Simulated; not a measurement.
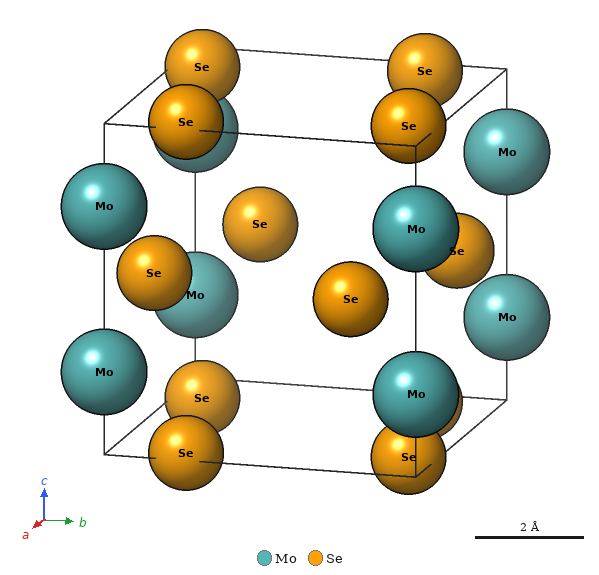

An orthographic spheres-only view of the structure, slightly off an axis. Lines trace the edges of the simulation cell.

```xyz
10
Lattice="6.0550 0.0000 0.0000 0.0000 6.0550 0.0000 0.0000 0.0000 6.3709" Properties=species:S:1:pos:R:3 pbc="T T T"
Mo    0.0000    0.0000    1.5927
Mo    0.0000    0.0000    4.7782
Se    1.4284    0.5577    0.0000
Se    5.4974    1.4284    0.0000
Se    4.6266    5.4974    0.0000
Se    0.5577    4.6266    0.0000
Se    1.4284    5.4974    3.1854
Se    5.4974    4.6266    3.1854
Se    4.6266    0.5577    3.1854
Se    0.5577    1.4284    3.1854
```

Electronic-structure method: DFT, PAW plane waves, r2SCAN. Parameters: wavefunction cutoff 500 eV, Brillouin-zone sampling on a 4×4×4 mesh, cold smearing of 0.08 eV, no spin polarisation. The pressure of the cell is 72 GPa.

**What net charge does each kind of atom have (Bader)?**

Mo +0.62 e; Se -0.15 e.

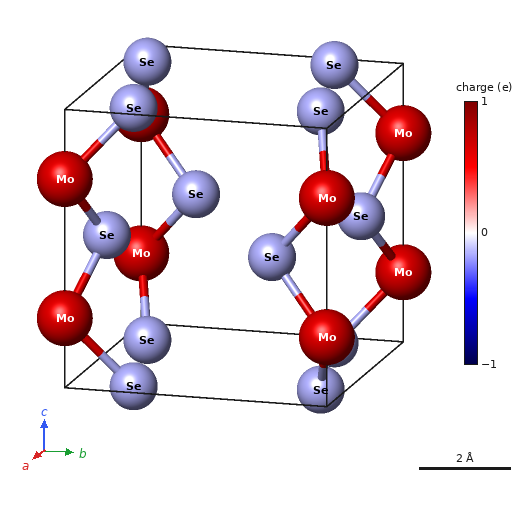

The atoms coloured by those charges.

The structure is a generated cell, made by putting these elements into a known structure type (the compound may or may not exist in this form); no relaxation was done. It went into a calculation with the program.

At this level of theory the cell isn't at rest (compressed, at 72 GPa and force components up to 15.3 eV/Å), so its distances can differ from those at equilibrium, the more so the softer the solid.

Run time: the run behind this (10 atoms in its input) took 2.9 min of wall time on one thread of AMD EPYC 7R13 (Zen 3). Command: `dft run input.yaml --threads 1 --pin off --max-ram 2560MiB --backend cpu --events-out ev --progress --plain --runs-dir out`. The host was shared, so the time is rough. The program was a development build.
